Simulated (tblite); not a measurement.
## C4H9GeO: frequency calculation

System: C4H9GeO, multiplicity 2.
Method: GFN2-xTB harmonic vibrations, gas phase (tblite 0.8.0).

It belongs to a series of runs on one base structure; here: H removed from sp3 C.

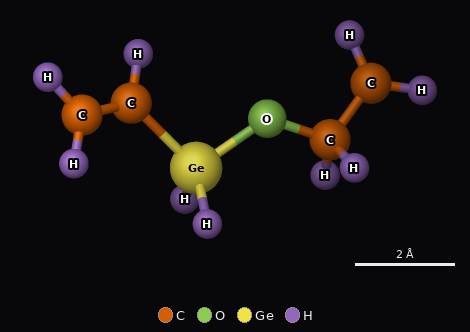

Figure 1. The structure (ball-and-stick view, seen at a tilt). Sticks mark near contacts. Bond lengths as drawn: C–C 1.32 to 1.47 Å, C–Ge 1.94 Å, C–H 1.07 to 1.11 Å, C–O 1.41 Å, Ge–H 1.52 Å and Ge–O 1.76 Å.

Summary

| quantity | value |
| --- | --- |
| outcome | converged |
| total energy | −517.5035 eV |
| zero-point energy | 67.1270 kcal/mol |
| hardware | 1 CPU thread, shared host |
| peak memory | 0.18 GiB |

Input
```
{"job": {"kind": "ir", "xc": "GFN2-xTB", "basis": "xTB"}, "charge": 0, "multiplicity": 2}
C     -3.033801    -0.082417     0.675311
C     -2.042080    -0.142110    -0.403005
O     -0.736698    -0.036763     0.111343
Ge     0.742406    -0.511118    -0.712493
C      2.069478    -0.127084     0.656359
C      3.288983     0.329140     0.424126
H     -2.710819    -0.095825     1.695268
H     -4.075842    -0.006849     0.438380
H     -2.222149     0.667996    -1.134137
H     -2.152899    -1.083538    -0.980659
H      0.587919    -1.967425    -1.118345
H      0.909771     0.288179    -1.991740
H      1.740603    -0.285620     1.675640
H      3.985491     0.544619     1.220763
H      3.645223     0.505494    -0.578722
```

The first line tells a small driver script what to run in tblite; the rest is the geometry in Å.

Launched with:
```bash
OMP_NUM_THREADS=1 python <driver script> task.json out
```

Output
```
mode    cm-1     km/mol
  1      23.9      0.04
  2      30.9      0.20
  3      65.8      2.11
  4      84.0      3.35
  5     141.6      2.56
  6     195.5      4.13
  7     269.2      0.96
  8     319.0     20.18
  9     384.8     40.92
 10     401.7     32.73
 11     528.6    103.36
 12     561.1    141.66
 13     572.9     41.18
 14     598.1      5.34
 15     689.4    265.83
 16     838.3    220.97
 17     881.6     21.54
 18     914.2     33.37
 19     914.7     19.47
 20     994.2     11.70
 21    1020.3     19.26
 22    1080.2    125.71
 23    1148.9     42.32
 24    1173.3      7.76
 25    1236.2      5.23
 26    1311.4      7.86
 27    1364.8      0.68
 28    1402.7      1.73
 29    1438.9      7.45
 30    1657.7      6.05
 31    1836.6    257.96
 32    1880.0    600.13
 33    2679.0     50.89
 34    2773.0     50.93
 35    3029.2     22.87
 36    3067.7     28.18
 37    3093.5     37.13
 38    3146.8     14.99
 39    3206.0     21.48
```

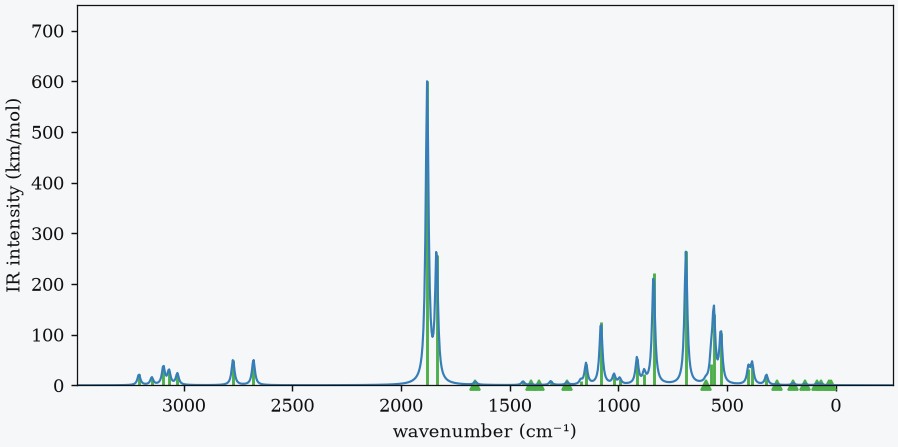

Figure 2. Harmonic infrared spectrum, unscaled: sticks (degenerate modes added up, dark ones marked on the axis) with a Lorentzian envelope of 16 cm⁻¹ full width, scaled to the tallest stick. 39 modes from 24 to 3206 cm⁻¹, none imaginary. The strongest line is at 1880 cm⁻¹ (600 km/mol).

The GFN2-xTB harmonic vibrations run behind this (15 atoms in its input) took 0.43 s (wall time) on one thread of Arm Neoverse V1. The machine was shared with other jobs.
